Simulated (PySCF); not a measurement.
# CHS (thioformyl radical): UCCSD(T)/STO-6G

What is the vertical doublet–quartet gap of CHS (thioformyl radical) at UCCSD(T)/STO-6G? 

The calculation is run with PySCF 2.14.0.

8 further runs of the same task are left out: 8 set aside as unsound or not needed.

## 1. The structure to begin with

CHS has 3 atoms, charge 0, and is taken as a doublet. As SMILES, `[CH]=S`. The shape is that of a GFN2-xTB optimisation.

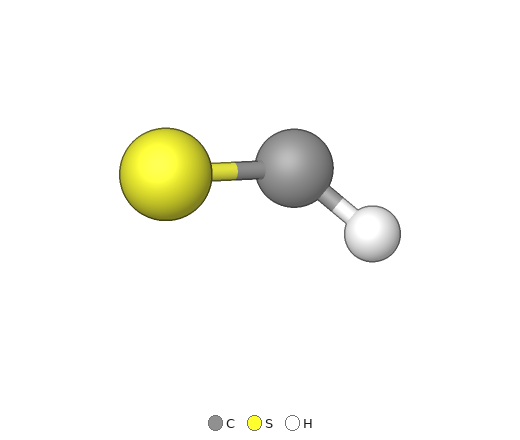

The structure, seen from a chosen angle (carbon grey, sulfur yellow, hydrogen white).

## 2. The energy at UCCSD(T)/STO-6G

The input, run.py:

```python
from pyscf import gto, scf, cc

mol = gto.Mole()
mol.atom = '''
C   -0.162530   0.369280  -0.045900
S    1.131220  -0.233320   0.594460
H   -0.968690  -0.135960  -0.548560
'''
mol.max_memory = 1860
mol.charge = 0
mol.spin = 1
mol.verbose = 4
mol.basis = 'sto-6g'
mol.build()

myscf = scf.UHF(mol)
myscf.conv_tol = 1e-10
myscf.kernel()
if not myscf.converged:
    myscf = myscf.newton().run(myscf.mo_coeff, myscf.mo_occ)

mycc = cc.CCSD(myscf, frozen=6)
mycc.kernel()
e_t = mycc.ccsd_t()
energy = mycc.e_tot + e_t
print(f'total energy: {energy:.8f} hartree')
```

Started as:

```bash
OMP_NUM_THREADS=1 python run.py
```

Standard output:

```text
PySCF version 2.14.0

[INPUT] num. atoms = 3
[INPUT] num. electrons = 23
[INPUT] charge = 0
[INPUT] spin (= nelec alpha-beta = 2S) = 1
[INPUT] symmetry False subgroup None
[INPUT] Mole.unit = angstrom
[INPUT] Symbol           X                Y                Z      unit          X                Y                Z       unit  Magmom
[INPUT]  1 C     -0.162530000000   0.369280000000  -0.045900000000 AA   -0.307137187026   0.697838063279  -0.086738429118 Bohr   0.0
[INPUT]  2 S      1.131220000000  -0.233320000000   0.594460000000 AA    2.137695986630  -0.440910899384   1.123366592009 Bohr   0.0
[INPUT]  3 H     -0.968690000000  -0.135960000000  -0.548560000000 AA   -1.830558799605  -0.256927163896  -1.036628162891 Bohr   0.0

nuclear repulsion = 38.964786289071
number of shells = 9
number of NR pGTOs = 90
number of NR cGTOs = 15
basis = sto-6g
ecp = {}

[... 98 lines left out ...]
SCF not converged.
SCF energy = -434.403252272322 after 50 cycles  <S^2> = 0.82950489  2S+1 = 2.0779845
[... 49 lines left out ...]
converged SCF energy = -434.426126748808  <S^2> = 1.2724031  2S+1 = 2.467714
[... 12 lines left out ...]
Init t2, MP2 energy = -0.0548896307894405
[... 21 lines left out ...]
UCCSD converged
[... 2 lines left out ...]
total energy: -434.52998343 hartree
```

Run time: 1.2 s. Hardware: 1 thread of Arm Neoverse V1, shared host; peak memory 0.12 GiB.

## 3. The quartet at the same level

The input, job.py:

```python
from pyscf import gto, scf, cc

molecule = gto.Mole()
molecule.atom = '''
C     -0.162530     0.369280    -0.045900
S      1.131220    -0.233320     0.594460
H     -0.968690    -0.135960    -0.548560
'''
molecule.spin = 3
molecule.max_memory = 1860
molecule.basis = 'sto-6g'
molecule.charge = 0
molecule.verbose = 3
molecule.build()

mf = scf.UHF(molecule)
mf.conv_tol = 1e-10
mf.kernel()
if not mf.converged:
    mf = mf.newton().run(mf.mo_coeff, mf.mo_occ)

mycc = cc.CCSD(mf, frozen=6)
mycc.kernel()
e_t = mycc.ccsd_t()
e_tot = mycc.e_tot + e_t
print(f'total energy: {e_tot:.8f} hartree')
```

Started as:

```bash
OMP_NUM_THREADS=1 python job.py
```

Standard output:

```text
WARN: HOMO 0.0692492098372083 >= LUMO -0.304890665121013

converged SCF energy = -434.350500915283  <S^2> = 3.7609339  2S+1 = 4.0054632
E(UCCSD) = -434.3966308998556  E_corr = -0.04612998457227067
UCCSD(T) correction = -0.000380256283994927
total energy: -434.39701116 hartree
```

Wall time 0.84 s (1 thread of Arm Neoverse V1, shared host); peak memory 0.1 GiB.

## 4. What came out

Level: UCCSD(T)/STO-6G, 6 core orbitals frozen.

| quantity | value |
| --- | --- |
| doublet: total energy | -434.52998 Eh |
| doublet: dipole moment (Hartree–Fock density) | 0.45 D |
| doublet: HOMO energy (Hartree–Fock orbitals) (highest over α and β) | -5.95 eV |
| doublet: LUMO energy (Hartree–Fock orbitals) (lowest over α and β) | 6.17 eV |
| doublet: correlation energy (6 core orbitals frozen) | -103.9 mEh |
| doublet: (T) correction | -1.10 mEh |
| doublet: ⟨S²⟩ of the reference determinant | 1.272 |
| doublet: T1 diagnostic | 0.091 |
| quartet: total energy | -434.39701 Eh |
| quartet: dipole moment (Hartree–Fock density) | 0.12 D |
| quartet: HOMO energy (Hartree–Fock orbitals) (highest over α and β) | -5.71 eV |
| quartet: LUMO energy (Hartree–Fock orbitals) (lowest over α and β) | 3.95 eV |
| quartet: correlation energy (6 core orbitals frozen) | -46.5 mEh |
| quartet: (T) correction | -0.38 mEh |
| quartet: ⟨S²⟩ of the reference determinant | 3.761 |
| quartet: T1 diagnostic | 0.012 |
| vertical energy of the quartet above the doublet | 3.618 eV |

At this shape the quartet lies 3.62 eV (349 kJ/mol) above the doublet. In a minimal basis such a difference can be off by several eV, whatever the method. ⟨S²⟩ (doublet) is 1.27 where a pure doublet has 0.75: the reference is spin-contaminated. The T1 diagnostic (doublet) of 0.091 is above the customary mark for such species, so a single reference may not serve. The triples (doublet) make up 1.1 % of the correlation energy. Mulliken charges (quartet) of the mean-field density run from -0.25 on C1 to +0.20 on S2.
